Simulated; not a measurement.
# B2Se: what a guessed cell relaxes into, part 3 of 3

Aim: relax a trial structure of B2Se and see where it ends.

DFT PBE, scalar-relativistic, plane waves, PAW.

## 4. Coarse relaxation, continued

The end of the coarse run is made exact in the group found at a tolerance of 0.06 Å and reduced to its primitive cell.

Input file input.yaml:

```yaml
crystal:
  lattice:
    - [0.0, 3.1886721081, 3.1886721081]
    - [3.1886721081, 0.0, 3.1886721081]
    - [3.1886721081, 3.1886721081, 0.0]
  atoms:
    - { symbol: B, position: [0.625, 0.625, 0.625] }
    - { symbol: B, position: [0.125, 0.625, 0.625] }
    - { symbol: B, position: [0.625, 0.625, 0.125] }
    - { symbol: B, position: [0.625, 0.125, 0.625] }
    - { symbol: Se, position: [0.0, 0.0, 0.0] }
    - { symbol: Se, position: [0.25, 0.25, 0.25] }
basis:
  ecutwfc: 420
kpoints:
  mp_grid: { grid: [6, 6, 6] }
hamiltonian:
  xc: pbe
scf:
  occupations: { method: gaussian, width: 0.1 }
  lower_state_search: "off"
output:
  forces: true
  stress: true
  eigenvalues: true
relax:
  adjacent_minimum: "off"
  f_tol: 0.04
  max_steps: 70
  cell: { stress_tol: 0.4 }
```

Started as:

```sh
$ dft run input.yaml --threads 1 --pin off --max-ram 2560MiB --backend cpu --events-out ev --progress --plain --runs-dir out
```

Log:

```text
Warning: RAYON_NUM_THREADS=1 ignored (pool sized by the plan → 1); use --threads N
Engine: dft, aarch64-unknown-linux-gnu
Pseudopotentials: kind: paw
Pseudopotential: B, paw, valence charge 3, recommended cutoff 420 eV (normal), B.paw
Pseudopotential: Se, paw, valence charge 16, recommended cutoff 420 eV (normal), Se.paw
Functional definition: PBE
  parameter kappa = 0.804
  parameter beta = 0.06672455060314922
  exchange = pbe_x(kappa = kappa, mu = beta*pi^2/3)
  correlation = pbe_c(beta = beta)
Crystal: 6 atoms, lattice volume = 64.842 Å³
Basis set: ecut = 420 eV, 1243 PW (Γ), exchange–correlation on 64×64×64 points (8 copies of the dense FFT grid, shifted against one another)
Bands: 28, of which v1, the nominal top of the filled ones, is band 22 counted from 1 (21 counted from 0)
Symmetry: 48 space group operations
Space group: Fd-3m (ITA 227), of the structure as read, at distance tolerance 4.0e-5 Å
k-points: 16 of 216
Non-local potential: B, projectors of the file, l = 0: 2, l = 1: 2, l = 2: 1
Non-local potential: Se, projectors of the file, l = 0: 2, l = 1: 2, l = 2: 3, l = 3: 1
PAW form: soft (Blöchl's): semilocal exchange-correlation on the pseudo side does not see the compensation charge
PAW one-centre angular grid: B, 110 points (default); XC on 64 Gauss nodes
PAW one-centre angular grid: Se, 590 points (default); XC on 64 Gauss nodes
Initial density: superposition of atomic densities (neutral atoms: chi_scale 0, normalization atom), corrected by the library's trained network
Initial wavefunctions: pseudopotential atomic-orbital guess
Functional: x = pbe(κ = 0.804, μ = 0.2195149727645171), c = pbe(β = 0.06672455060314922)
SCF iter   1: F=—  HF=-11549.659874 eV  |F-HF|=—  |Δ(HF+E_count)|=         —  Δρ=7.92e-3  dr2=9.87e-2  ethr=1.77e-3  ⟨swp⟩=5.1  Hψ=1783  notcnv=0
preconditioner: auto → none  [insulator: Δε(μ)=0.147 eV  Ē_g=8.834 eV  σ=0.100 eV  W_gap=0.70  n_scr=14 (ndim 8)  ℏωp=22.6 eV  f_vac=0.000  D(μ)=2.46/eV (n_scr^D=14)  ε∞_Penn≈7.5]
SCF iter   2: F=—  HF=-11549.640884 eV  |F-HF|=—  |Δ(HF+E_count)|=   1.90e-2  Δρ=3.08e-3  dr2=1.47e-2  ethr=2.24e-4  ⟨swp⟩=1.1  Hψ=578  notcnv=0
SCF iter   3: F=—  HF=-11549.637930 eV  |F-HF|=—  |Δ(HF+E_count)|=   2.95e-3  Δρ=3.09e-4  dr2=7.27e-5  ethr=3.34e-5  ⟨swp⟩=2.0  Hψ=516  notcnv=0  defer=1
SCF iter   4: F=—  HF=-11549.637937 eV  |F-HF|=—  |Δ(HF+E_count)|=   6.65e-6  Δρ=1.12e-4  dr2=3.14e-6  ethr=1.65e-7  ⟨swp⟩=2.1  Hψ=699  notcnv=0  defer=1
iter 5 did not close the SCF: its close was put off for the readings that it lacked (scf_convergence_deferred on its scf_iter line)
SCF iter   5: F=-11549.637940 eV  HF=-11549.637940 eV  |F-HF|=1.80e-8  |Δ(HF+E_count)|=   3.86e-6  Δρ=7.65e-6  dr2=2.12e-8  ethr=7.13e-9  ⟨swp⟩=2.0  Hψ=650  notcnv=0  defer=1
SCF iter   6: F=-11549.637940 eV  HF=-11549.637940 eV  |F-HF|=3.37e-10  |Δ(HF+E_count)|=   4.11e-9  Δρ=1.46e-6  dr2=6.07e-10  ethr=4.82e-11  ⟨swp⟩=4.1  Hψ=1770  notcnv=0
SCF 1 converged in 6 iterations: F = -11549.637940 eV  dr2 = 6.07e-10
relax step   1: F+E_penalty+E_count = -11549.63794046 eV  Δ(F+E_penalty+E_count) = +0.000e0 eV  max|allowed force component| = 3.084e-18 eV/Å  Δτ_max = 0.0000 Å  P = -0.990 GPa  Ω = 64.842 Å³  (6 SCF iters, dr2 threshold 1.00e-7 eV, accepted)
Crystal: 6 atoms, lattice volume = 64.303 Å³
Initial density: handed on by an earlier stage of this run
Initial wavefunctions: those handed on with the density
iter 1 solved again at ethr=6.05e-6 eV; its pass at ethr=3.10e-3 eV (dr2=2.66e-3 eV) is discarded
SCF iter   1: F=—  HF=-11549.640815 eV  |F-HF|=—  |Δ(HF+E_count)|=         —  Δρ=1.31e-3  dr2=2.69e-3  ethr=6.05e-6  ⟨swp⟩=1.2  Hψ=1905  notcnv=0
preconditioner: auto → Kerker (q_TF=auto, 2.561 Å⁻¹)  [metal: Δε(μ)=0.087 eV  Ē_g=8.902 eV  σ=0.100 eV  W_gap=0.46  n_scr=14 (ndim 8)  ℏωp=22.7 eV  f_vac=0.000  D(μ)=2.82/eV (n_scr^D=26)]
SCF iter   2: F=—  HF=-11549.640305 eV  |F-HF|=—  |Δ(HF+E_count)|=   5.10e-4  Δρ=4.06e-4  dr2=3.00e-4  ethr=6.05e-6  ⟨swp⟩=1.2  Hψ=454  notcnv=0
SCF iter   3: F=—  HF=-11549.640238 eV  |F-HF|=—  |Δ(HF+E_count)|=   6.76e-5  Δρ=1.22e-4  dr2=1.43e-5  ethr=6.83e-7  ⟨swp⟩=2.6  Hψ=777  notcnv=0
SCF iter   4: F=—  HF=-11549.640235 eV  |F-HF|=—  |Δ(HF+E_count)|=   2.72e-6  Δρ=6.09e-5  dr2=1.68e-6  ethr=3.24e-8  ⟨swp⟩=2.1  Hψ=533  notcnv=0
SCF iter   5: F=-11549.640235 eV  HF=-11549.640235 eV  |F-HF|=1.60e-8  |Δ(HF+E_count)|=   4.01e-7  Δρ=7.99e-6  dr2=3.65e-8  ethr=1.36e-9  ⟨swp⟩=5.0  Hψ=1808  notcnv=0
SCF 2 converged in 5 iterations: F = -11549.640235 eV  dr2 = 3.65e-8
relax step   2: F+E_penalty+E_count = -11549.64023452 eV  Δ(F+E_penalty+E_count) = -2.294e-3 eV  max|allowed force component| = 3.277e-17 eV/Å  Δτ_max = 0.0000 Å  P = -0.098 GPa  Ω = 64.303 Å³  energy of the carried Pulay correction = +4.504e-4 eV  (5 SCF iters, dr2 threshold 6.00e-7 eV, accepted)
Initial wavefunctions: pseudopotential atomic-orbital guess (no wavefunctions were taken with the density)
iter 1 solved again at ethr=1.15e-8 eV; its pass at ethr=3.10e-3 eV (dr2=5.05e-6 eV) is discarded
SCF iter   1: F=—  HF=-11549.639794 eV  |F-HF|=—  |Δ(HF+E_count)|=         —  Δρ=1.62e-5  dr2=4.66e-8  ethr=1.15e-8  ⟨swp⟩=3.0  Hψ=2931  notcnv=0
preconditioner: auto → Kerker (q_TF=auto, 2.561 Å⁻¹)  [metal: Δε(μ)=0.073 eV  Ē_g=8.905 eV  σ=0.100 eV  W_gap=0.38  n_scr=14 (ndim 8)  ℏωp=22.7 eV  f_vac=0.000  D(μ)=2.92/eV (n_scr^D=26)]
SCF iter   2: F=—  HF=-11549.639802 eV  |F-HF|=—  |Δ(HF+E_count)|=   8.20e-6  Δρ=9.12e-6  dr2=1.88e-8  ethr=1.06e-10  ⟨swp⟩=2.4  Hψ=814  notcnv=0
SCF iter   3: F=-11549.639802 eV  HF=-11549.639802 eV  |F-HF|=2.29e-10  |Δ(HF+E_count)|=   2.82e-8  Δρ=2.45e-6  dr2=2.48e-9  ethr=8.73e-12  ⟨swp⟩=2.9  Hψ=1673  notcnv=0
SCF 3 converged in 3 iterations: F = -11549.639802 eV  dr2 = 2.48e-9
relax step   3: F+E_penalty+E_count = -11549.63980235 eV  Δ(F+E_penalty+E_count) = +4.322e-4 eV  max|allowed force component| = 3.257e-17 eV/Å  Δτ_max = 0.0000 Å  P = -0.103 GPa  Ω = 64.303 Å³  stress off target by 1.03e-1 GPa  SCF on the basis re-selected at this cell (its energy is not comparable with the rows above)  (3 SCF iters)
basis re-selected at this cell: Δ(F+E_penalty+E_count) = +4.322e-4 eV, ΔP = -0.005 GPa vs the last step (what re-selecting the basis moved, of the pressure what is left beyond the Pulay correction that the steps carried, after the strain that the cell walked since its last selection, with what the two solves' SCF thresholds leave and, on support functions, any second-order correction that the steps lacked; it is no measure of the basis error at this ecutwfc). This SCF's stress stands 1.03e-1 GPa from its target on what of the cell is left free (relax.cell.stress_tol is 4.00e-1 GPa) and its largest allowed force component is 3.26e-17 eV/Å (relax.f_tol is 4.00e-2 eV/Å): within both
SCF converged after 3 iterations
Free energy (F): -11549.639802 eV
Harris-Foulkes:  -11549.639802 eV  (|F-HF|=2.29e-10)
Internal energy: -11549.625227 eV  (E = F + TS)
E sigma→0 (E₀):  -11549.632515 eV
Entropy (-TS):   -0.014575 eV (-2.429 meV/atom)
Fermi energy:    12.985669 eV
--- Per-component energies (eV) ---
  E_band       = -584.527455
  E_kinetic    = 400.600082
  E_local      = -4552.640544  (includes V_loc(G=0)·N_el)
  E_nonlocal   = -1131.757381
  E_hartree    = 2309.937559
  E_xc         = -330.690289
  E_vxc        = -341.218132  (∫ρ·V_xc dr)
  E_paw        = -4139.537230  (= ΣΔE_a)
  E_vpaw       = 420.615733  (= ΣTr[D̂ρ^β])
  E_aug_tail   = -0.001236  (compensation charges beyond the density's cutoff)
  E_ewald      = -4105.536187
  E_smearing   = -0.014575  (= −TS)
  E_closure    = 0.000000  (closes the sum)
  Σ components = -11549.639802   (vs F -11549.639802, Δ=0.00e0)
--- Forces (eV/Å), atoms counted from 1 ---
  atom   1  B      0.00000000    -0.00000000     0.00000000
  atom   2  B      0.00000000    -0.00000000     0.00000000
  atom   3  B      0.00000000    -0.00000000    -0.00000000
  atom   4  B      0.00000000    -0.00000000    -0.00000000
  atom   5  Se    -0.00000000    -0.00000000    -0.00000000
  atom   6  Se     0.00000000     0.00000000     0.00000000
  max |Σ_I F_I| component: 5.78e-18 eV/Å
--- Stress (GPa, compression-positive) ---
       -0.103179       0.000000      -0.000000
       -0.000000      -0.103179      -0.000000
       -0.000000      -0.000000      -0.103179
  P = ⅓ Tr σ = -0.1032 GPa (-1.032 kbar)
--- Band table (eV; the first three rows and the last of 16) ---
  k-point 0: bands = ["-36.5663", "-36.5663", "-36.5663", "-36.5607", "-36.5607", "-36.5488", "-36.5488", "-36.5476", "-36.5476", "-36.5476", "-5.0140", "1.1660", "4.5799", "6.5980", "6.5980", "6.5980", "7.0922", "7.1142", "7.1142", "7.1142", "10.6761", "10.6761", "10.6998", "10.6998", "10.6998", "17.2888", "17.2888", "17.2888"]
  k-point 1: bands = ["-36.5668", "-36.5668", "-36.5658", "-36.5599", "-36.5599", "-36.5498", "-36.5498", "-36.5481", "-36.5468", "-36.5468", "-4.7773", "0.6652", "3.5384", "5.9970", "5.9970", "6.2061", "6.7540", "7.7639", "7.7639", "9.4955", "9.4955", "9.6588", "11.9053", "12.7506", "12.7506", "15.8304", "16.8732", "16.8732"]
  k-point 2: bands = ["-36.5676", "-36.5676", "-36.5647", "-36.5587", "-36.5587", "-36.5510", "-36.5510", "-36.5492", "-36.5460", "-36.5460", "-4.1274", "-0.6024", "2.5177", "5.5672", "5.5672", "5.5770", "7.3899", "7.3899", "8.0731", "10.5632", "10.5632", "12.8471", "13.0874", "14.5414", "15.0145", "15.0145", "15.1156", "15.1156"]
  k-point 15: bands = ["-36.5691", "-36.5691", "-36.5586", "-36.5586", "-36.5548", "-36.5548", "-36.5531", "-36.5531", "-36.5446", "-36.5446", "-2.3269", "-2.3269", "1.8698", "1.8698", "5.5615", "5.5615", "8.4454", "8.4454", "12.5836", "12.5836", "13.1143", "13.1143", "13.7118", "13.7118", "14.1735", "14.1735", "16.2656", "16.2656"]
--- Relaxed structure (2 steps of the walk, 2 accepted, 1 SCFs on fresh bases) ---
  F+E_penalty+E_count = -11549.63980235 eV   max|allowed force component| = 3.257e-17 eV/Å   (the final SCF, on the basis selected at the relaxed cell)
  cell:  # Å, volume = 64.3030 Å³
    - [6.369215041119488e-36, 3.1798039686977937, 3.1798039686977937]
    - [3.1798039686977937, 5.09537203289559e-35, 3.1798039686977937]
    - [3.1798039686977937, 3.1798039686977937, 6.369215041119488e-36]
  atoms:
    - { symbol: B, position: [0.6249999999999999, 0.6249999999999999, 0.6249999999999999] }
    - { symbol: B, position: [0.125, 0.6249999999999999, 0.6249999999999998] }
    - { symbol: B, position: [0.6249999999999999, 0.6249999999999999, 0.125] }
    - { symbol: B, position: [0.6249999999999999, 0.125, 0.6249999999999998] }
    - { symbol: Se, position: [-1.3505914693850494e-34, 1.1744273646826516e-34, 8.304879221684465e-35] }
    - { symbol: Se, position: [0.24999999999999997, 0.24999999999999997, 0.24999999999999997] }
```

Wall time 9 s (1 thread of Arm Neoverse N1, shared host); peak memory 0.34 GiB.

Step by step:

```
step  energy from step 1 (eV/cell)  largest force component (eV/Å)  pressure (GPa)  volume (Å³)
   1                        0.0000                          0.0000           -0.99        64.84
   2                       -0.0023                          0.0000           -0.10        64.30
   3                       -0.0019                          0.0000           -0.10        64.30
```

Step 1 is the start. Step 3 repeats the geometry before it on a plane-wave basis chosen anew for that cell, so its energy need not be comparable with the rows above.

Lengths and angles in the start's conventional setting:

|  | before | after | change |
| --- | --- | --- | --- |
| a (Å) | 6.377 | 6.360 | -0.3 % |
| b (Å) | 6.377 | 6.360 | -0.3 % |
| c (Å) | 6.377 | 6.360 | -0.3 % |
| volume (Å³/atom) | 10.81 | 10.72 | -0.8 % |
| shortest distance (Å) | 2.255 | 2.248 | -0.3 % |
| space group (0.01 Å) | Fd-3m | Fd-3m | same |

The run keeps the 48 symmetry operations of the start, so it could not have lowered the symmetry.

## 5. Relaxation on the finer mesh

The end of the coarse run is made exact in the group found at a tolerance of 0.06 Å and reduced to its primitive cell.

Input file input.yaml:

```yaml
crystal:
  lattice:
    - [0.0, 3.1798039687, 3.1798039687]
    - [3.1798039687, 0.0, 3.1798039687]
    - [3.1798039687, 3.1798039687, 0.0]
  atoms:
    - { symbol: B, position: [0.125, 0.125, 0.125] }
    - { symbol: B, position: [0.625, 0.125, 0.125] }
    - { symbol: B, position: [0.125, 0.125, 0.625] }
    - { symbol: B, position: [0.125, 0.625, 0.125] }
    - { symbol: Se, position: [0.5, 0.5, 0.5] }
    - { symbol: Se, position: [0.75, 0.75, 0.75] }
basis:
  ecutwfc: 420
kpoints:
  mp_grid: { grid: [10, 10, 10] }
hamiltonian:
  xc: pbe
scf:
  occupations: { method: gaussian, width: 0.1 }
output:
  forces: true
  stress: true
  eigenvalues: true
  write_density: true
  write_potential: true
  elf: true
  volumetric_format: npy
relax:
  adjacent_minimum: "off"
  f_tol: 0.01
  max_steps: 80
  cell: { stress_tol: 0.05 }
```

Started as:

```sh
$ dft run input.yaml --threads 1 --pin off --max-ram 2560MiB --backend cpu --events-out ev --progress --plain --runs-dir out
```

Log (excerpt; [...] marks lines left out):

```text
Warning: RAYON_NUM_THREADS=1 ignored (pool sized by the plan → 1); use --threads N
[...]
[... 4 set-up lines as earlier in the session ...]
[...]
Crystal: 6 atoms, lattice volume = 64.303 Å³
[...]
  cell:  # Å, volume = 64.2751 Å³
    - [-1.369878828765777e-34, 3.1793438227579074, 3.1793438227579074]
    - [3.1793438227579074, -8.603416254762181e-35, 3.1793438227579074]
    - [3.1793438227579074, 3.1793438227579074, 2.5476860164477947e-35]
  atoms:
    - { symbol: B, position: [0.125, 0.125, 0.125] }
    - { symbol: B, position: [0.625, 0.125, 0.125] }
    - { symbol: B, position: [0.125, 0.125, 0.625] }
    - { symbol: B, position: [0.125, 0.625, 0.125] }
    - { symbol: Se, position: [0.5, 0.5, 0.5] }
    - { symbol: Se, position: [0.75, 0.75, 0.75] }
```

It took 25 s on 1 thread of Arm Neoverse N1, shared host; peak memory 0.38 GiB.

The steps of the relaxation:

```csv
step,energy from step 1 (eV/cell),largest force component (eV/Å),pressure (GPa),volume (Å³)
1,0.0000,0.0000,-0.05,64.30
2,0.0000,0.0000,-0.01,64.28
3,0.0000,0.0000,-0.01,64.28
```

Step 1 is the start. Step 3 repeats the geometry before it on a plane-wave basis chosen anew for that cell, so its energy need not be comparable with the rows above.

Lengths and angles in the start's conventional setting:

|  | before | after | change |
| --- | --- | --- | --- |
| a (Å) | 6.360 | 6.359 | 0.0 % |
| b (Å) | 6.360 | 6.359 | 0.0 % |
| c (Å) | 6.360 | 6.359 | 0.0 % |
| volume (Å³/atom) | 10.72 | 10.71 | 0.0 % |
| shortest distance (Å) | 2.248 | 2.248 | 0.0 % |
| space group (0.01 Å) | Fd-3m | Fd-3m | same |

Forces and stress were held to the start's 48 operations: a distortion of lower symmetry was not tested.

The maps below are laid out on this run's own conventional cell (a, b, c = 6.359, 6.359, 6.359 Å).

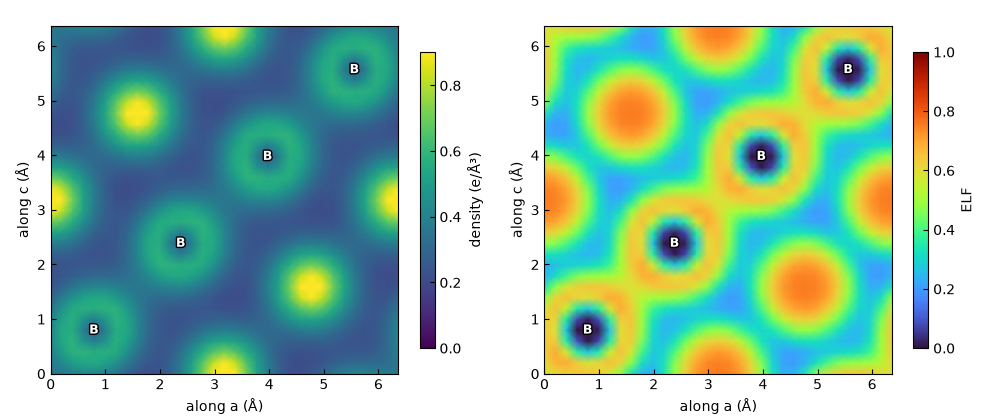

Density (left) and ELF (right) in a lattice plane of the grid's cell (edges 6.36 and 6.36 Å, at 0.125 of the third edge), which holds B. Only atoms in the plane are labelled; the density scale stops at 0.90 e/Å³. Both are smooth fields of the valence electrons: close to the nuclei they are not physical.

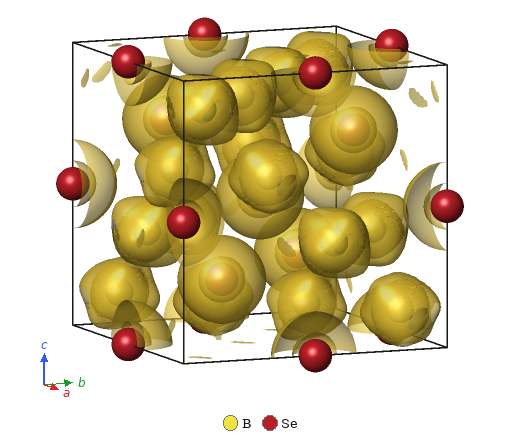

Surface of ELF = 0.64, drawn in one cell.

Maxima of ELF outside the ion cores: 0.76 in the shell around Se, 0.7 Å from Se; 0.70 in the shell around B, 0.7 Å from B.

## 6. Outcome

The summary covers parts 1 to 3. Changes of volume or cell count from the first structure of part 1.

| quantity | value |
| --- | --- |
| symmetry at the end (tolerance 0.05 Å) | space group Fd-3m (No. 227) |
| conventional cell | a = 6.359 Å, b = 6.359 Å, c = 6.359 Å, α = 90.00°, β = 90.00°, γ = 90.00° |
| volume | 10.71 Å³/atom |
| energy over the elements | +2.02 eV/atom |
| gap on the mesh | none (metal) |

In words: The space group Fd-3m (No. 227) is kept, and the volume per atom shrinks by 30.0 % from the first guess. With a positive formation energy it can't be a ground state. No finished test with a distortion of lower symmetry is shown, so the end may be a saddle point. The final runs have no spin polarisation, so no magnetic state was tried and one may lie lower.
